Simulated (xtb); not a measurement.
# Geometry relaxation, with input and output: CH4Cl2OSi (part 4 of 4)

CH4Cl2OSi; GFN2-xTB (xtb 6.7.1). The geometry: force field.

Geometry of the input (Å):
```
O  -1.6885  0.6955  0.1046
Si -0.1823  0.4466  0.5879
Cl 0.7829  2.1887  0.1398
C  0.7187  -0.9742  -0.2249
Cl 0.4483  -0.8969  -2.0074
H  -1.8205  1.1024  -0.8120
H  -0.1355  0.3103  2.0684
H  0.2445  -1.9163  0.0940
H  1.7209  -1.0024  0.0326
```

Trajectory as extended XYZ, continued:
```
9
Properties=species:S:1:pos:R:3 step=6 energy=-521.42351
O    -1.6679    0.7174    0.1305
Si   -0.1374    0.5512    0.6171
Cl    0.9639    2.1707    0.1639
C     0.6854   -0.9606   -0.2274
Cl    0.4733   -0.8443   -2.0007
H    -1.9185    0.8925   -0.7764
H    -0.2898    0.3515    2.0440
H     0.2259   -1.8982    0.0760
H     1.7536   -1.0265   -0.0440
9
Properties=species:S:1:pos:R:3 step=7 energy=-521.42519
O    -1.6603    0.7377    0.1292
Si   -0.1348    0.5565    0.6187
Cl    0.9753    2.1739    0.1790
C     0.6817   -0.9564   -0.2276
Cl    0.4664   -0.8400   -2.0013
H    -1.9230    0.8504   -0.7866
H    -0.2883    0.3517    2.0451
H     0.2210   -1.8934    0.0764
H     1.7504   -1.0267   -0.0498
9
Properties=species:S:1:pos:R:3 step=8 energy=-521.42599
O    -1.6578    0.7477    0.1243
Si   -0.1353    0.5594    0.6183
Cl    0.9766    2.1787    0.1914
C     0.6785   -0.9552   -0.2273
Cl    0.4590   -0.8444   -2.0021
H    -1.9201    0.8337   -0.7921
H    -0.2827    0.3498    2.0453
H     0.2210   -1.8922    0.0803
H     1.7494   -1.0238   -0.0551
9
Properties=species:S:1:pos:R:3 step=9 energy=-521.42647
O    -1.6544    0.7579    0.1211
Si   -0.1346    0.5635    0.6209
Cl    0.9869    2.1781    0.2020
C     0.6760   -0.9515   -0.2283
Cl    0.4468   -0.8438   -2.0029
H    -1.9170    0.8065   -0.7990
H    -0.2847    0.3493    2.0475
H     0.2211   -1.8883    0.0824
H     1.7483   -1.0180   -0.0607
9
Properties=species:S:1:pos:R:3 step=10 energy=-521.42692
O    -1.6525    0.7638    0.1164
Si   -0.1344    0.5665    0.6237
Cl    0.9948    2.1768    0.2120
C     0.6742   -0.9487   -0.2294
Cl    0.4302   -0.8452   -2.0029
H    -1.9083    0.7868   -0.8045
H    -0.2885    0.3493    2.0497
H     0.2249   -1.8862    0.0860
H     1.7482   -1.0095   -0.0679
9
Properties=species:S:1:pos:R:3 step=11 energy=-521.42706
O    -1.6484    0.7743    0.1116
Si   -0.1328    0.5701    0.6267
Cl    1.0044    2.1774    0.2279
C     0.6717   -0.9458   -0.2304
Cl    0.4074   -0.8440   -2.0008
H    -1.8966    0.7558   -0.8136
H    -0.2942    0.3525    2.0509
H     0.2296   -1.8851    0.0907
H     1.7473   -1.0014   -0.0799
9
Properties=species:S:1:pos:R:3 step=12 energy=-521.42721
O    -1.6491    0.7715    0.1113
Si   -0.1331    0.5689    0.6268
Cl    1.0019    2.1773    0.2261
C     0.6726   -0.9461   -0.2301
Cl    0.4054   -0.8449   -1.9994
H    -1.8932    0.7619   -0.8128
H    -0.2960    0.3519    2.0508
H     0.2320   -1.8858    0.0922
H     1.7479   -1.0010   -0.0819
9
Properties=species:S:1:pos:R:3 step=13 energy=-521.42724
O    -1.6487    0.7713    0.1109
Si   -0.1333    0.5688    0.6272
Cl    1.0015    2.1775    0.2257
C     0.6730   -0.9451   -0.2299
Cl    0.4039   -0.8462   -1.9987
H    -1.8922    0.7630   -0.8136
H    -0.2968    0.3496    2.0512
H     0.2326   -1.8844    0.0942
H     1.7485   -1.0008   -0.0839
```

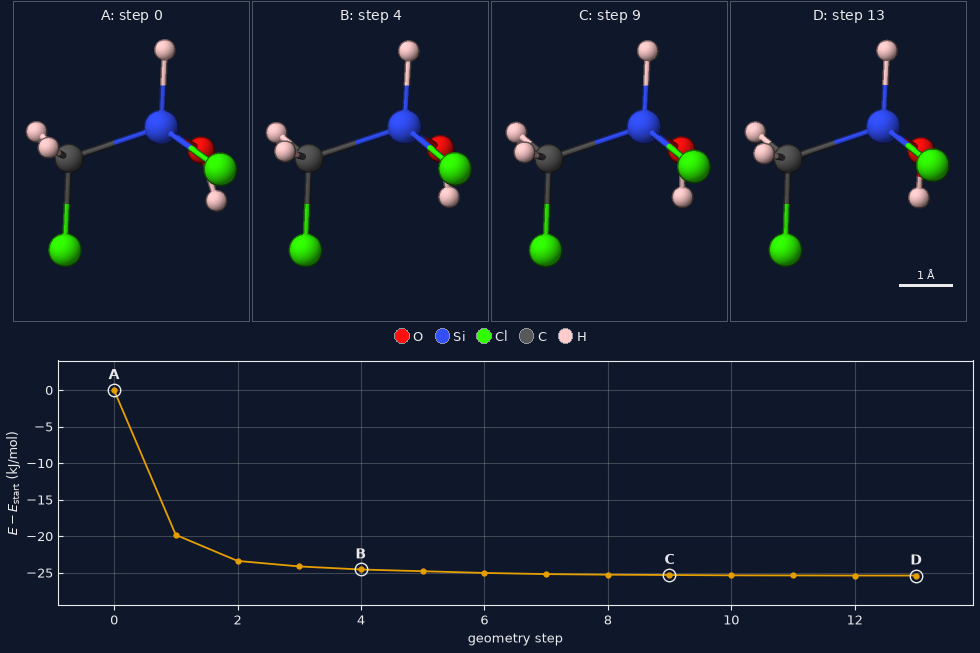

*Frames of the relaxation (ball-and-stick view, seen at a tilt) above the curves, on which the letters mark them (steps are counted from 0).*

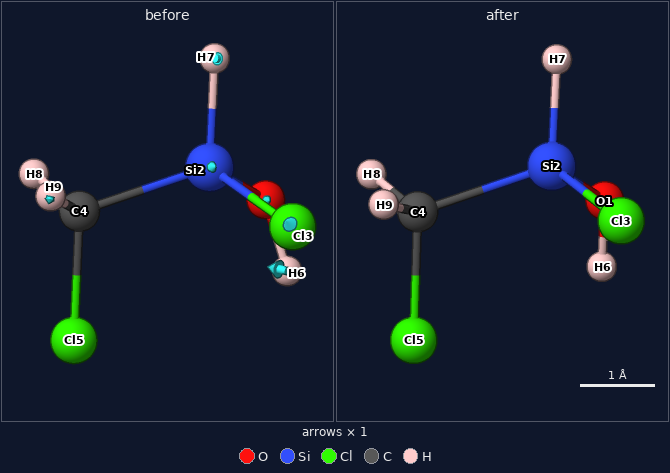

*Before (left) and after (right) the relaxation, at one scale (ball-and-stick view, seen at a tilt). The teal arrows give the displacements, at true length.*

Over 13 geometry steps the energy falls by 25.4 kJ/mol. The largest move after the best rigid fit is that of H6, 0.34 Å. Largest moves by element: H 0.34 Å, Cl 0.24 Å, Si 0.14 Å, O 0.09 Å, C 0.05 Å. Among the contacts that change: O1–H6 1.012 → 0.956 Å, C4–H9 1.035 → 1.087 Å, Si2–C4 1.868 → 1.917 Å, Si2–H7 1.487 → 1.450 Å. Among the angles that change: O1–Si2–Cl3 104.2° → 111.5°, O1–Si2–H7 110.1° → 103.1°, Cl5–C4–H9 113.1° → 106.5°. (Atoms are counted from 1 in the order of the input.)

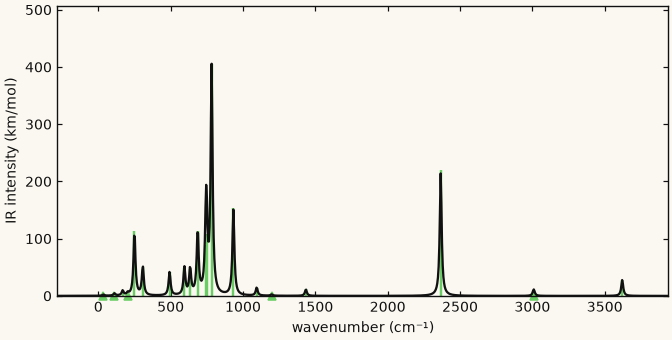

*Harmonic infrared spectrum, unscaled: sticks (degenerate modes added up, dark ones marked on the axis) with a Lorentzian envelope of 16 cm⁻¹ full width, scaled to the tallest stick.*

21 modes from 36 to 3621 cm⁻¹, none imaginary. The strongest line is at 783 cm⁻¹ (406 km/mol).

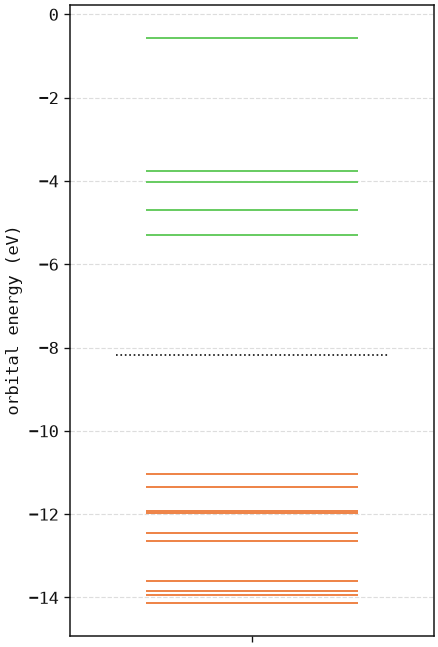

*Orbital energies near the frontier; the dotted line parts filled from empty levels, and levels within 0.02 eV of each other stand side by side.*

Highest filled −11.03 eV, lowest empty −5.30 eV, 5.73 eV apart.

The xtb run behind this (9 atoms in its input) took 0.72 s of wall time on one thread of Intel Xeon Platinum 8259CL (Skylake/Cascade Lake). Command: `xtb mol.xyz --ohess --json --chrg 0 | tee mol.out`. The host was shared, so the time is rough.
